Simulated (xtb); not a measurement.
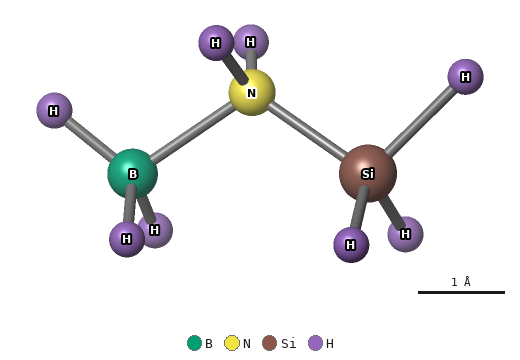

The input geometry (ball-and-stick view, seen at a tilt).

# Run report: BSiNH8, geometry relaxation (part 1 of 3)

- system: BSiNH8
- method: GFN2-xTB (xtb 6.7.1)

Input (mol.xyz)
```
11
BH8NSi
B      0.50315     1.37579     0.09377
N      0.36025    -0.27364     0.53038
Si    -0.67110    -1.12930    -0.50322
H     -0.75502     1.75176     0.01858
H      1.10380     1.91405     0.94965
H      0.92076     1.38825    -0.94227
H      1.22761    -0.50259     0.67096
H     -0.05914    -0.11166     1.55412
H     -1.99829    -0.60494    -0.55333
H      0.02814    -1.26252    -1.82774
H     -0.62327    -2.61685     0.13187
```

Launched with:
```bash
xtb -o loose --gfn 2 -u 0 -- mol.xyz | tee run.log
```

The program's output
```
* xtb version 6.7.1
   ID    Z sym.   atoms
    1    5 B      1
    2    7 N      2
    3   14 Si     3
    4    1 H      4-11

           -------------------------------------------------
          |                Calculation Setup                |
           -------------------------------------------------

          program call               : xtb -o loose --gfn 2 -u 0 -- mol.xyz
          coordinate file            : mol.xyz
          omp threads                :                     1

           -------------------------------------------------
          |                 G F N 2 - x T B                 |
           -------------------------------------------------

      * Hamiltonian:
        H0-scaling (s, p, d)           1.850000    2.230000    2.230000
        zeta-weighting                 0.500000
      * Dispersion:
        s8                             2.700000
        a1                             0.520000
        a2                             5.000000
        s9                             5.000000
      * Repulsion:
        kExp                           1.500000    1.000000
        rExp                           1.000000
      * Coulomb:
        alpha                          2.000000
        third order                    shell-resolved
        anisotropic                    true
        a3                             3.000000
        a5                             4.000000
        cn-shift                       1.200000
        cn-exp                         4.000000
        max-rad                        5.000000

          ...................................................
          :                      SETUP                      :
          :.................................................:
          :  # basis functions                  26          :
          :  # atomic orbitals                  25          :
          :  # shells                           15          :
          :  # electrons                        20          :
          :  max. iterations                   250          :
          :  Hamiltonian                  GFN2-xTB          :
          :  restarted?                      false          :
          :  GBSA solvation                  false          :
          :  PC potential                    false          :
          :  electronic temp.          300.0000000     K    :
          :  accuracy                    1.0000000          :
          :  -> integral cutoff          0.2500000E+02      :
          :  -> integral neglect         0.1000000E-07      :
          :  -> SCF convergence          0.1000000E-05 Eh   :
          :  -> wf. convergence          0.1000000E-03 e    :
          :  Broyden damping             0.4000000          :
          :  net charge                          0          :
          :  unpaired electrons                  0          :
          ...................................................

 iter      E             dE          RMSdq      gap      omega  full diag
   1     -9.8542696 -0.985427E+01  0.816E+00    6.28       0.0  T
   2    -10.0607464 -0.206477E+00  0.574E+00    5.21       1.0  T
   3    -10.0693737 -0.862731E-02  0.343E+00    4.50       1.0  T
   4    -10.0676264  0.174732E-02  0.132E+00    4.45       1.0  T
   5    -10.0735235 -0.589712E-02  0.522E-01    4.16       1.0  T
   6    -10.0736782 -0.154743E-03  0.201E-01    4.24       1.0  T
   7    -10.0737517 -0.734752E-04  0.129E-01    4.25       1.0  T
   8    -10.0737450  0.670944E-05  0.597E-02    4.28       1.0  T
   9    -10.0737656 -0.206259E-04  0.816E-03    4.25       3.7  T
  10    -10.0737653  0.358661E-06  0.664E-03    4.25       4.5  T
  11    -10.0737657 -0.457385E-06  0.149E-03    4.25      20.3  T
  12    -10.0737657 -0.933795E-08  0.593E-04    4.25      50.8  T
  13    -10.0737657 -0.347786E-08  0.126E-04    4.25     238.5  T

   *** convergence criteria satisfied after 13 iterations ***

         #    Occupation            Energy/Eh            Energy/eV
      -------------------------------------------------------------
         1        2.0000           -0.7589656             -20.6525
       ...           ...                  ...                  ...
         4        2.0000           -0.5029584             -13.6862
         5        2.0000           -0.4966972             -13.5158
         6        2.0000           -0.4498984             -12.2424
         7        2.0000           -0.4388049             -11.9405
         8        2.0000           -0.4186558             -11.3922
         9        2.0000           -0.3779099             -10.2835
        10        2.0000           -0.3661065              -9.9623 (HOMO)
        11                         -0.2098722              -5.7109 (LUMO)
        12                         -0.2064756              -5.6185
        13                         -0.1845659              -5.0223
        14                         -0.0943698              -2.5679
        15                         -0.0795490              -2.1646
       ...                                ...                  ...
        25                          0.7348166              19.9954
      -------------------------------------------------------------
                  HL-Gap            0.1562343 Eh            4.2514 eV
             Fermi-level           -0.2879894 Eh           -7.8366 eV

 SCC (total)                   0 d,  0 h,  0 min,  0.007 sec
 SCC setup                      ...        0 min,  0.000 sec (  1.391%)
 Dispersion                     ...        0 min,  0.000 sec (  0.740%)
 classical contributions        ...        0 min,  0.000 sec (  0.290%)
 integral evaluation            ...        0 min,  0.001 sec ( 13.519%)
 iterations                     ...        0 min,  0.004 sec ( 53.161%)
 molecular gradient             ...        0 min,  0.002 sec ( 29.304%)
 printout                       ...        0 min,  0.000 sec (  1.461%)

         :::::::::::::::::::::::::::::::::::::::::::::::::::::
         ::                     SUMMARY                     ::
         :::::::::::::::::::::::::::::::::::::::::::::::::::::
         :: total energy              -9.945752227798 Eh    ::
         :: gradient norm              0.223675649335 Eh/a0 ::
         :: HOMO-LUMO gap              4.251351414598 eV    ::
         ::.................................................::
         :: SCC energy               -10.073762815203 Eh    ::
         :: -> isotropic ES            0.059068825206 Eh    ::
         :: -> anisotropic ES          0.009634774927 Eh    ::
         :: -> anisotropic XC          0.002526639259 Eh    ::
         :: -> dispersion             -0.006320699290 Eh    ::
         :: repulsion energy           0.128010587405 Eh    ::
         :: add. restraining           0.000000000000 Eh    ::
         :: total charge               0.000000000000 e     ::
         :::::::::::::::::::::::::::::::::::::::::::::::::::::

      -----------------------------------------------------------
     |                   =====================                   |
     |                        A N C O P T                        |
     |                   =====================                   |
     |               Approximate Normal Coordinate               |
     |                Rational Function Optimizer                |
      -----------------------------------------------------------
      -----------------------------------------------------------
     |                   =====================                   |
     |                        A N C O P T                        |
     |                   =====================                   |
     |               Approximate Normal Coordinate               |
     |                Rational Function Optimizer                |
      -----------------------------------------------------------

          ...................................................
          :                      SETUP                      :
          :.................................................:
          :   optimization level             loose          :
          :   max. optcycles                   200          :
          :   ANC micro-cycles                  20          :
          :   degrees of freedom                27          :
          :.................................................:
          :   RF solver                   davidson          :
          :   write xtbopt.log                true          :
          :   linear?                        false          :
          :   energy convergence         0.5000000E-04 Eh   :
          :   grad. convergence          0.4000000E-02 Eh/α :
          :   maxmium RF displ.          1.0000000          :
          :   Hlow (freq-cutoff)         0.1000000E-01      :
          :   Hmax (freq-cutoff)         5.0000000          :
          :   S6 in model hess.         20.0000000          :
          ...................................................

generating ANC from exact Hessian ...
Using Lindh-Hessian (1995)
 Shifting diagonal of input Hessian by    7.6993390220674463E-003
 Lowest  eigenvalues of input Hessian
    0.000000    0.000000    0.000000    0.000000    0.000000    0.000000
    0.010000    0.011412    0.012882    0.017712    0.019285    0.021796
    0.026748    0.033001    0.034974    0.036941    0.042789    0.054848
 Highest eigenvalues
    0.664679    0.721688    0.811524    0.953846    1.340081    1.828673

........................................................................
.............................. CYCLE    1 ..............................
........................................................................

 iter      E             dE          RMSdq      gap      omega  full diag
   1    -10.0737657 -0.100738E+02  0.697E-05    4.25       0.0  T
   2    -10.0737657 -0.308535E-10  0.262E-05    4.25    1148.7  T
   3    -10.0737657 -0.419931E-11  0.149E-05    4.25    2021.6  T
     SCC iter.                  ...        0 min,  0.001 sec
     gradient                   ...        0 min,  0.002 sec
 * total energy  :    -9.9457522 Eh     change       -0.1548308E-09 Eh
   gradient norm :     0.2236759 Eh/α   predicted     0.0000000E+00 (-100.00%)
   displ. norm   :     0.2714790 α      lambda       -0.4558870E-01
   maximum displ.:     0.1350418 α      in ANC's #26, #13, #20, ...

........................................................................
.............................. CYCLE    2 ..............................
........................................................................

 iter      E             dE          RMSdq      gap      omega  full diag
   1    -10.0812840 -0.100813E+02  0.749E-01    4.22       0.0  T
   2    -10.0813965 -0.112545E-03  0.506E-01    4.17       1.0  T
   3    -10.0814231 -0.265757E-04  0.159E-01    4.12       1.0  T
   4    -10.0814251 -0.199221E-05  0.554E-02    4.11       1.0  T
   5    -10.0814277 -0.259039E-05  0.208E-02    4.13       1.4  T
   6    -10.0814282 -0.574801E-06  0.817E-03    4.13       3.7  T
   7    -10.0814282 -0.196460E-07  0.190E-03    4.13      15.9  T
   8    -10.0814283 -0.500855E-08  0.121E-03    4.13      24.9  T
   9    -10.0814283 -0.480680E-09  0.373E-04    4.13      80.7  T
  10    -10.0814283 -0.450999E-10  0.462E-05    4.13     652.6  T
     SCC iter.                  ...        0 min,  0.003 sec
     gradient                   ...        0 min,  0.002 sec
 * total energy  :    -9.9754011 Eh     change       -0.2964890E-01 Eh
   gradient norm :     0.0747977 Eh/α   predicted    -0.2447431E-01 ( -17.45%)
   displ. norm   :     0.1985461 α      lambda       -0.1032210E-01
   maximum displ.:     0.0750226 α      in ANC's #26, #18, #17, ...

........................................................................
.............................. CYCLE    3 ..............................
........................................................................

 iter      E             dE          RMSdq      gap      omega  full diag
   1    -10.0931676 -0.100932E+02  0.487E-01    4.05       0.0  T
   2    -10.0932332 -0.655975E-04  0.328E-01    4.01       1.0  T
   3    -10.0932458 -0.125783E-04  0.107E-01    3.98       1.0  T
   4    -10.0932467 -0.892434E-06  0.467E-02    3.97       1.0  T
   5    -10.0932486 -0.184289E-05  0.123E-02    3.98       2.4  T
   6    -10.0932487 -0.109579E-06  0.584E-03    3.98       5.2  T
   7    -10.0932487 -0.230259E-07  0.154E-03    3.98      19.5  T
   8    -10.0932487 -0.620403E-09  0.449E-04    3.98      67.2  T
   9    -10.0932487 -0.109376E-09  0.174E-04    3.98     173.1  T
     SCC iter.                  ...        0 min,  0.003 sec
     gradient                   ...        0 min,  0.002 sec
 * total energy  :    -9.9799188 Eh     change       -0.4517668E-02 Eh
   gradient norm :     0.0216349 Eh/α   predicted    -0.5364497E-02 (  18.74%)
   displ. norm   :     0.1039169 α      lambda       -0.1142606E-02
   maximum displ.:     0.0516704 α      in ANC's #3, #5, #12, ...

........................................................................
.............................. CYCLE    4 ..............................
........................................................................

 iter      E             dE          RMSdq      gap      omega  full diag
   1    -10.0883332 -0.100883E+02  0.187E-01    3.93       0.0  T
   2    -10.0883384 -0.521565E-05  0.124E-01    3.94       1.0  T
   3    -10.0883390 -0.584959E-06  0.325E-02    3.93       1.0  T
   4    -10.0883397 -0.661666E-06  0.151E-02    3.94       2.0  T
   5    -10.0883398 -0.133278E-06  0.591E-03    3.94       5.1  T
   6    -10.0883399 -0.238769E-07  0.189E-03    3.94      15.9  T
   7    -10.0883399 -0.153559E-08  0.490E-04    3.94      61.5  T
   8    -10.0883399 -0.108745E-09  0.231E-04    3.94     130.3  T
     SCC iter.                  ...        0 min,  0.002 sec
     gradient                   ...        0 min,  0.002 sec
 * total energy  :    -9.9805006 Eh     change       -0.5818081E-03 Eh
   gradient norm :     0.0104916 Eh/α   predicted    -0.5774722E-03 (  -0.75%)
   displ. norm   :     0.0821564 α      lambda       -0.2945545E-03
   maximum displ.:     0.0414340 α      in ANC's #3, #5, #8, ...

........................................................................
.............................. CYCLE    5 ..............................
........................................................................

 iter      E             dE          RMSdq      gap      omega  full diag
   1    -10.0873404 -0.100873E+02  0.148E-01    3.91       0.0  T
   2    -10.0873418 -0.140640E-05  0.981E-02    3.90       1.0  T
   3    -10.0873424 -0.558714E-06  0.140E-02    3.89       2.1  T
   4    -10.0873425 -0.502651E-07  0.633E-03    3.89       4.8  T
   5    -10.0873425 -0.154977E-07  0.180E-03    3.89      16.7  T
   6    -10.0873425 -0.557606E-08  0.906E-04    3.89      33.3  T
   7    -10.0873425 -0.207347E-09  0.232E-04    3.89     129.7  T
     SCC iter.                  ...        0 min,  0.003 sec
     gradient                   ...        0 min,  0.001 sec
 * total energy  :    -9.9806938 Eh     change       -0.1931970E-03 Eh
   gradient norm :     0.0076869 Eh/α   predicted    -0.1482695E-03 ( -23.25%)
   displ. norm   :     0.0938387 α      lambda       -0.2249218E-03
   maximum displ.:     0.0666841 α      in ANC's #3, #2, #17, ...

........................................................................
.............................. CYCLE    6 ..............................
........................................................................

 iter      E             dE          RMSdq      gap      omega  full diag
   1    -10.0867422 -0.100867E+02  0.141E-01    3.84       0.0  T
   2    -10.0867441 -0.189040E-05  0.850E-02    3.83       1.0  T
   3    -10.0867443 -0.195554E-06  0.173E-02    3.82       1.7  T
   4    -10.0867446 -0.289940E-06  0.971E-03    3.82       3.1  T
   5    -10.0867446 -0.168146E-07  0.259E-03    3.82      11.6  T
   6    -10.0867446 -0.743444E-08  0.122E-03    3.82      24.7  T
   7    -10.0867446 -0.851891E-09  0.299E-04    3.82     100.7  T
   8    -10.0867446 -0.111299E-09  0.128E-04    3.82     236.1  T
     SCC iter.                  ...        0 min,  0.002 sec
     gradient                   ...        0 min,  0.001 sec
 * total energy  :    -9.9808138 Eh     change       -0.1199549E-03 Eh
   gradient norm :     0.0037603 Eh/α   predicted    -0.1134505E-03 (  -5.42%)
   displ. norm   :     0.0471765 α      lambda       -0.8724588E-04
   maximum displ.:     0.0229851 α      in ANC's #5, #6, #4, ...

........................................................................
.............................. CYCLE    7 ..............................
........................................................................
```

Run time: the xtb run behind this (11 atoms in its input) took 0.096 s of wall time on one thread of Intel Xeon at 2.7 GHz. The host was shared with other jobs, which can slow a run.
